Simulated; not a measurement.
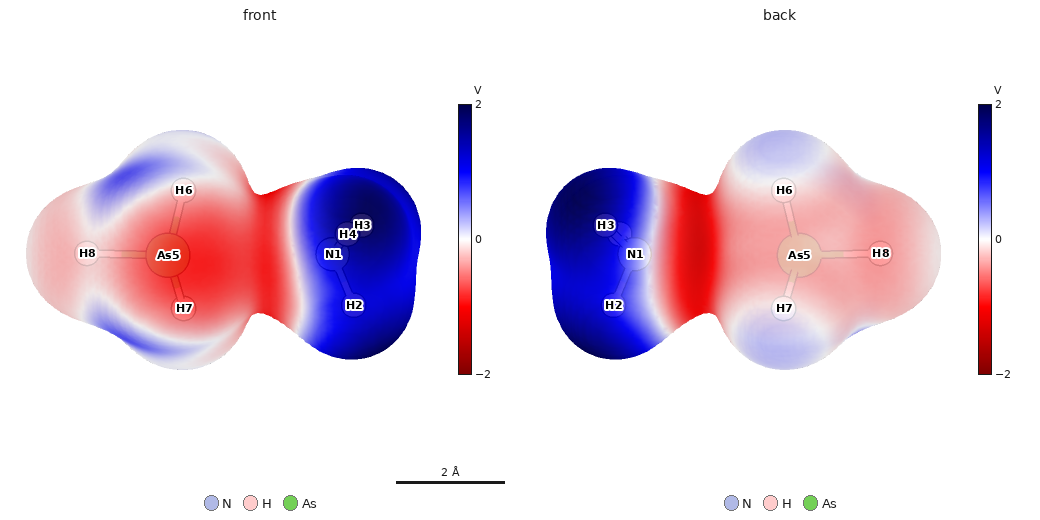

The picture shows: AsH6N. The molecular electrostatic potential painted on the density surface at 0.004 e/bohr³, seen from the front and from behind; red is negative and blue positive.

At this geometry the atoms fall into two loosely joined parts.

Computed with RKS PBE-D4/def2-SVP.

```xyz
8

N     0.0693    0.1110   -1.5029
H     0.7739   -0.5166   -1.9148
H    -0.8039   -0.0926   -2.0092
H     0.3441    1.0566   -1.8036
As    0.3255    0.2889    1.5533
H    -1.1925    0.3414    1.3218
H     0.3664   -1.2230    1.2808
H     0.1172    0.0343    3.0747
```

> Where is the surface potential most negative and most positive?

The most negative region (about −1.3 V, or −30 kcal/mol for a unit charge) lies over N1, the most positive (about +1.9 V, or +44 kcal/mol for a unit charge) over H2, H3 and H4. N1 is a likely acceptor of a hydrogen bond.

The PBE-D4/def2-SVP relaxation behind this (8 atoms in its input) took 4.6 s on one thread of Intel Xeon 6975P-C (Granite Rapids), with a peak memory of 0.12 GiB. The host was shared, and the program was a development build.
